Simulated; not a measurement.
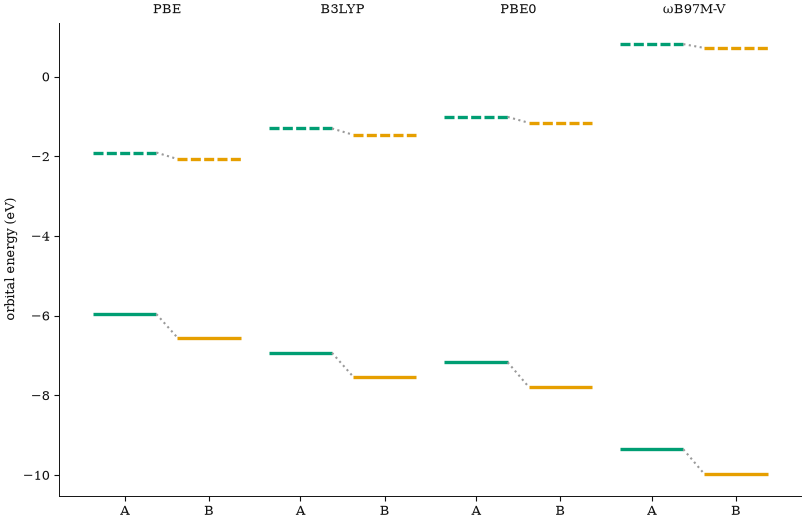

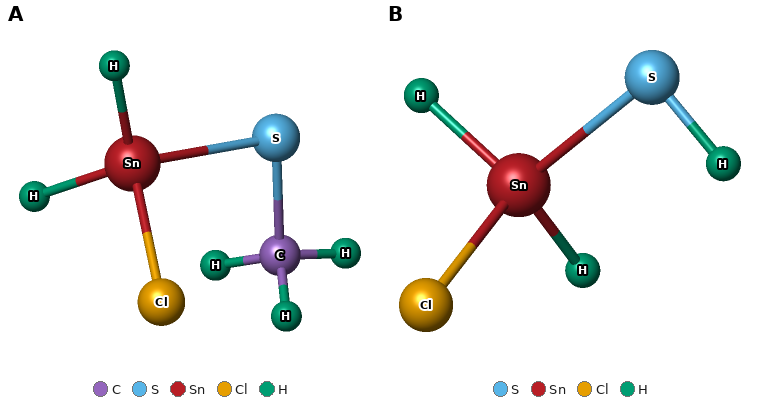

One change: A, CH₅ClSSn (SMILES C[S][SnH2][Cl]), becomes B, SnH₃SCl (SMILES [SH][SnH2][Cl]). CH₃ on S is replaced by H. HOMO (solid) and LUMO (dashed) computed in def2-TZVPP at PBE0-D4/def2-TZVP geometries, both minima by their frequencies, gas phase. Empty levels above zero depend strongly on the basis.

> What does the change do to HOMO and LUMO?

PBE: the HOMO falls by 0.59 eV, the LUMO falls by 0.16 eV, and the separation goes from 4.05 to 4.48 eV. B3LYP: the HOMO falls by 0.60 eV, the LUMO falls by 0.16 eV, and the separation goes from 5.63 to 6.07 eV. PBE0: the HOMO falls by 0.62 eV, the LUMO falls by 0.15 eV, and the separation goes from 6.16 to 6.63 eV. ωB97M-V: the HOMO falls by 0.62 eV, the LUMO falls by 0.10 eV, and the separation goes from 10.17 to 10.70 eV.

> Do the functionals agree on the effect?

They agree on the direction for both levels; the HOMO shift lies between −0.62 and −0.59 eV and the LUMO shift between −0.16 and −0.10 eV, while the separations themselves differ by up to 6.2 eV between functionals.

Caveats: core potentials past krypton; spin-orbit coupling is left out, and with Sn it can shift these values; one conformer of each flexible molecule.
